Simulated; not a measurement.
# CH4ClFO2Si: inputs that go wrong

Aim: try 3 inputs for CH4ClFO2Si as typed, read how each ends, and find what has to change.

Method: the settings change from run to run; program: unnamed code, Gaussian basis.

### Step 1. The geometry

An earlier PBE0-D4 in a triple-zeta def2 set relaxation fixed the geometry.

SMILES `CO[Si](O)(F)Cl`, 10 atoms, charge 0, spin multiplicity 1.

Atoms are counted from 1 here; the program's logs count them from 0.

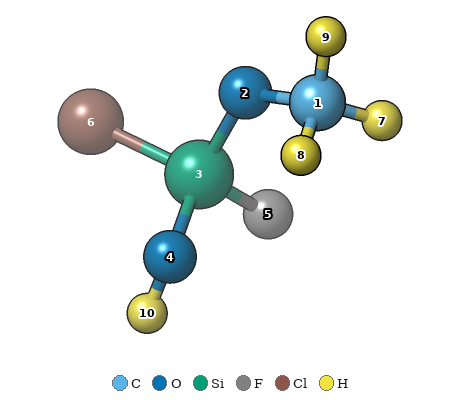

The structure; colours as in the key; atoms are numbered from 1 in the order of the file.

### Step 2. Attempt 1

in.yaml

```yaml
crystal:
  periodic: [false, false, false]
  atoms:
    - {symbol: C, position_ang: [-1.185316, -1.004072, 0.532363]}
    - {symbol: O, position_ang: [-0.509739, 0.216533, 0.778169]}
    - {symbol: Si, position_ang: [0.799839, 0.736015, 0.011060]}
    - {symbol: O, position_ang: [0.555644, 0.639267, -1.587387]}
    - {symbol: F, position_ang: [2.074897, -0.131475, 0.386104]}
    - {symbol: Cl, position_ang: [1.180640, 2.624557, 0.630272]}
    - {symbol: H, position_ang: [-0.580458, -1.854722, 0.857941]}
    - {symbol: H, position_ang: [-1.422625, -1.115352, -0.528718]}
    - {symbol: H, position_ang: [-2.112401, -0.990056, 1.105207]}
    - {symbol: H, position_ang: [1.282619, 0.828205, -2.182113]}
basis:
  gaussian: {orbitals: def2-mTZVPP}
hamiltonian: {xc: {name: r2SCAN50}, dispersion: d4, pseudopotentials: {relativity: none}}
multiplicity: 3
output: {forces: true}
```

On the command line:

```sh
$ dft run in.yaml --threads 4 --pin off --events-out ev --progress --plain --max-ram 10444MiB
```

The program printed:

```text
Error: YAML parse error: error: line 17 column 1: unknown field `multiplicity`, expected one of crystal, accuracy, basis, kpoints, hamiltonian, magnetization, projection, total_charge, correlation, batch, efield, external_charges, scf, relax, neb, saddle, md, ramp, phonons, dielectric, real_time, elastic, magnetic_configurations, gw, evaluate, workflow, output, checkpoint, execution
  --> <input>:17:1
   |
15 |   gaussian: {orbitals: def2-mTZVPP}
16 | hamiltonian: {xc: {name: r2SCAN50}, dispersion: d4, pseudopotenti…
17 | multiplicity: 3
   | ^ unknown field `multiplicity`, expected one of crystal, accuracy, basis, kpoints, hamiltonian, magnetization, projection, total_charge, correlation, batch, efield, external_charges, scf, relax, neb, saddle, md, ramp, phonons, dielectric, real_time, elastic, magnetic_configurations, gw, evaluate, workflow, output, checkpoint, execution
18 | output: {forces: true}
   |
```

Run time: 0.05 s. Hardware: 4 threads of Arm Neoverse V1, shared host.

**Diagnosis.** Refused before any calculation. The input holds a key that doesn't belong there. To mend it, remove the key, or spell it as the input reference has it.

### Step 3. Attempt 2

in.yaml

```yaml
crystal:
  periodic: [false, false, false]
  atoms:
    - {symbol: C, position_ang: [-1.185316, -1.004072, 0.532363]}
    - {symbol: O, position_ang: [-0.509739, 0.216533, 0.778169]}
    - {symbol: Si, position_ang: [0.799839, 0.736015, 0.011060]}
    - {symbol: O, position_ang: [0.555644, 0.639267, -1.587387]}
    - {symbol: F, position_ang: [2.074897, -0.131475, 0.386104]}
    - {symbol: Cl, position_ang: [1.180640, 2.624557, 0.630272]}
    - {symbol: H, position_ang: [-0.580458, -1.854722, 0.857941]}
    - {symbol: H, position_ang: [-1.422625, -1.115352, -0.528718]}
    - {symbol: H, position_ang: [-2.112401, -0.990056, 1.105207]}
    - {symbol: H, position_ang: [1.282619, 0.828205, -2.182113]}
basis:
  gaussian: {orbitals: "6-31++G**"}
total_charge: -1
magnetization: {spin_polarized: true, initial_magnetization: 2}
hamiltonian: {xc: {name: HF}}
```

Same command.

The program printed:

```text
Error: a molecule whose nuclei and cores have a total charge of 66 cannot have a net charge of -1 together with 2 unpaired electrons
```

Wall time 0.05 s (4 threads of Arm Neoverse V1, shared host).

Diagnosis: Refused before any calculation. The number of unpaired electrons doesn't fit the electron count. Cure: make charge and initial_magnetization agree: an even electron count takes an even number of unpaired electrons.

### Step 4. Attempt 3

in.yaml

```yaml
crystal:
  periodic: [false, false, false]
  atoms:
    - {symbol: C, position_ang: [-1.185316, -1.004072, 0.532363]}
    - {symbol: O, position_ang: [-0.509739, 0.216533, 0.778169]}
    - {symbol: Si, position_ang: [0.799839, 0.736015, 0.011060]}
    - {symbol: O, position_ang: [0.555644, 0.639267, -1.587387]}
    - {symbol: F, position_ang: [2.074897, -0.131475, 0.386104]}
    - {symbol: Cl, position_ang: [1.180640, 2.624557, 0.630272]}
    - {symbol: H, position_ang: [-0.580458, -1.854722, 0.857941]}
    - {symbol: H, position_ang: [-1.422625, -1.115352, -0.528718]}
    - {symbol: H, position_ang: [-2.112401, -0.990056, 1.105207]}
    - {symbol: H, position_ang: [1.282619, 0.828205, -2.182113]}
basis:
  gaussian: {orbitals: LANL2DZ}
hamiltonian: {xc: {name: wB97X-V}}
```

The command is unchanged.

The program printed:

```text
Error: <dir> can't be read: No such file or directory (os error 2)
```

Run time: 0.05 s. Hardware: 4 threads of Arm Neoverse V1, shared host.

**Diagnosis.** The program refused the input before any cycle. The line that matters: «<dir> can't be read: No such file or directory (os error 2)» No basis of that name is known. What to do: name a listed orbital basis.

### Step 5. How the tries ended

| attempt | level | ended | cause | time |
| --- | --- | --- | --- | --- |
| 1 | r2SCAN50/def2-mTZVPP | refused | the input holds a key that doesn't belong there | 0.05 s |
| 2 | HF/6-31++G** | refused | the number of unpaired electrons doesn't fit the electron count | 0.05 s |
| 3 | wB97X-V/LANL2DZ | refused | no basis of that name is known | 0.05 s |

3 refused. A refusal costs next to no computing time.
